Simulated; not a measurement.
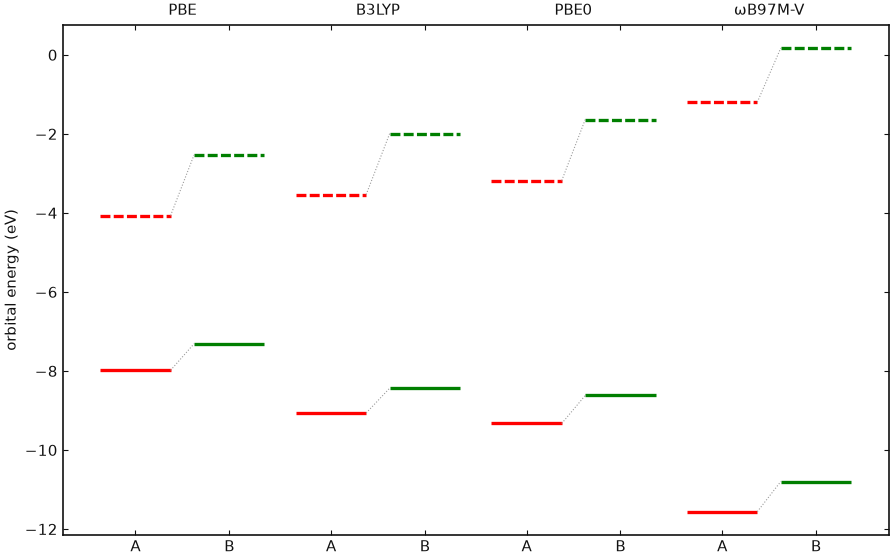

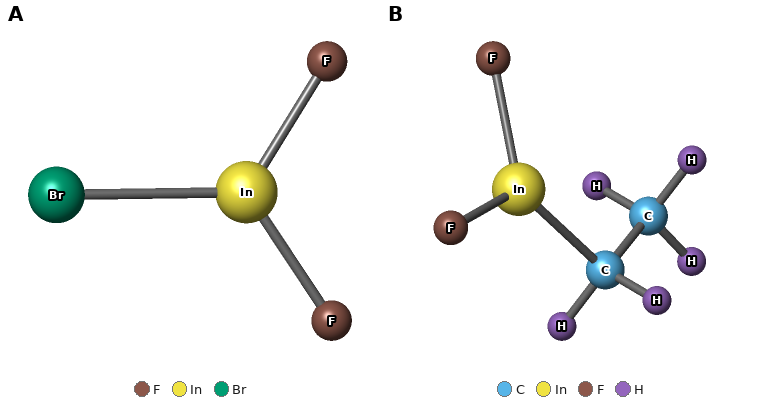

One change: A, InBrF₂ (SMILES [F][In]([F])[Br]), becomes B, C₂H₅F₂In (SMILES C[CH2][In]([F])[F]). Br on In is replaced by C₂H₅. HOMO (solid) and LUMO (dashed) computed in def2-TZVPP at PBE0-D4/def2-TZVP geometries, both minima by their frequencies, gas phase. Empty levels above zero depend strongly on the basis.

Q: What does the change do to HOMO and LUMO?

A: PBE: the HOMO rises by 0.67 eV, the LUMO rises by 1.53 eV, and the separation goes from 3.91 to 4.78 eV. B3LYP: the HOMO rises by 0.63 eV, the LUMO rises by 1.54 eV, and the separation goes from 5.53 to 6.44 eV. PBE0: the HOMO rises by 0.71 eV, the LUMO rises by 1.54 eV, and the separation goes from 6.15 to 6.98 eV. ωB97M-V: the HOMO rises by 0.76 eV, the LUMO rises by 1.37 eV, and the separation goes from 10.36 to 10.97 eV.

Q: Do the functionals agree on the effect?

A: They agree on the direction for both levels; the HOMO shift lies between 0.63 and 0.76 eV and the LUMO shift between 1.37 and 1.54 eV, while the separations themselves differ by up to 6.4 eV between functionals.

Known limits of this run: core potentials past krypton; spin-orbit coupling is left out, and with In it can shift these values; one conformer of each flexible molecule.
